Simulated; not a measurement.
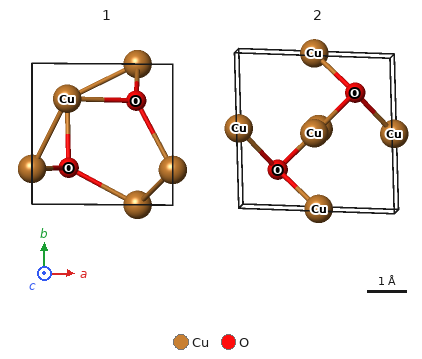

Two geometries of a crystal of Cu3O2 (a generated structure, set up in R32) (coarse preliminary run), drawn at one scale. One is the start of a relaxation, the other its converged end. Style: ball-and-stick. Shown: the cell of the calculation, along the c axis.

All numbers below come from DFT PBE, scalar-relativistic, plane waves, PAW. Settings: plane-wave cutoff 420 eV; k-point mesh 6 × 6 × 6; occupations gaussian; smearing width 0.1 eV; collinear spin; cell and atoms relaxed; force threshold 0.04 eV/Å; at most 70 steps.

**Which one is relaxed?**

Structure 2 is the relaxed one. The largest moves relative to the cell, 1.48 Å, are those of Cu atoms. By element the largest moves are Cu 1.48 Å, O 0.16 Å. Cell: a = b = c 3.673 → 4.062 Å (+10.6 %), α 90.4° → 93.5°, β 90.4° → 93.5°, γ 90.4° → 93.5°. Volume +34.4 %. Among the contacts that change: Cu–Cu 2.258 → 5.124 Å, Cu–O 2.097 → 3.343 Å, Cu–Cu 2.236 → 2.783 Å, Cu–O 2.044 → 1.824 Å. Bonds break, among them: Cu–O (2.10 → 3.34 Å). Bond angles that change, for instance: O–Cu–O 100.8° → 180.0°, Cu–O–Cu 115.0° → 108.4°. The space group (tolerance 0.01 Å) goes from R32 (No. 155) to R-3m (No. 166). Over 15 accepted moves (18 points after the start) the energy falls by 528 meV per atom. The largest force component goes from 1.7 to 0.0017 eV/Å. Pressure: 28.88 GPa at the start and 0.12 GPa at the end. The line search rejected the trial step at point 11 of the run. At 2 points the geometry stayed and the basis and grid were re-selected for the new cell (energy shift of 29.7 meV per atom at most each time). The program noted that the starting moments weren't kept. The run may lie on a higher electronic state than the lowest, so the end point isn't shown to be the ground-state structure. Cost: 8.4 min on 1 thread of Arm Neoverse V2, on a shared host, peak memory 0.41 GiB.
